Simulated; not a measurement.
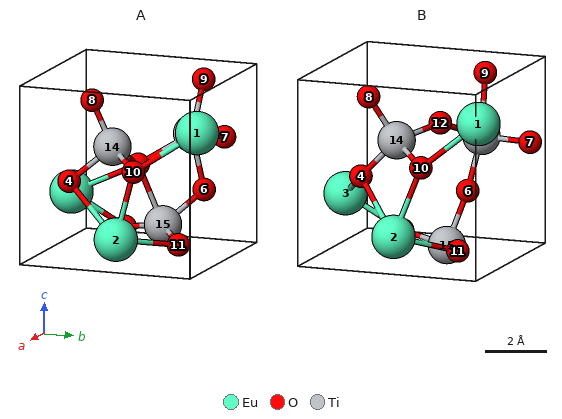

Two geometries of an amorphous cell of composition EuTiO3 (coarse preliminary run), drawn at one scale. One is the start of a relaxation, the other its converged end. The picture is a ball-and-stick view of the cell of the calculation (origin shifted), seen slightly off an axis.

Computed with an electronic-structure code, DFT PBE, scalar-relativistic, plane waves, PAW. Settings: plane-wave cutoff 420 eV; k-point mesh 1 × 1 × 1; occupations gaussian; smearing width 0.05 eV; collinear spin; cell relaxed at fixed shape; force threshold 0.05 eV/Å; at most 45 steps.

Q: Which one is relaxed?

A: Structure B is the relaxed one. An O atom moves most relative to the cell: 1.54 Å along [0 1 2]. By element the largest moves are O 1.54 Å, Ti 0.71 Å, Eu 0.63 Å. The volume changes by +14.0 %, with a = b = c 6.050 → 6.320 Å (+4.5 %). Among the contacts that change: O–Ti 2.223 → 4.267 Å, Eu–O 2.290 → 4.326 Å, O–Ti 4.072 → 2.137 Å, Eu–O 2.639 → 4.331 Å. New bonds form, among them: Eu–O (3.88 → 2.67 Å), O–Ti (4.07 → 2.14 Å). Bonds break, among them: Eu–O (2.29 → 4.33 Å), Eu–O (2.64 → 4.33 Å), O–Ti (2.22 → 4.27 Å). Among the angles between lasting bonds that change: Ti–O–Ti 113.0° → 173.1°, O–Ti–O 132.8° → 79.2°, Ti–O–Ti 112.6° → 147.7°. Over 30 accepted moves (33 points after the start) the energy falls by 2.983 eV per cell of the calculation. The largest force component goes from 2.8 to 0.019 eV/Å. Pressure: 10.06 GPa at the start and 0.00 GPa at the end. The line search rejected the trial step at point 13 of the run. At 2 points the geometry stayed and the basis and grid were re-selected for the new cell (energy shift of 0.141 eV per cell of the calculation at most each time). The run took 58 s on 8 threads of Arm Neoverse V2 (shared host), peak memory 0.55 GiB.

Limits of the set-up: the periodic images lie only 6.1 Å apart, so the values are limited by the cell's size; 4f states are treated without a Hubbard U.
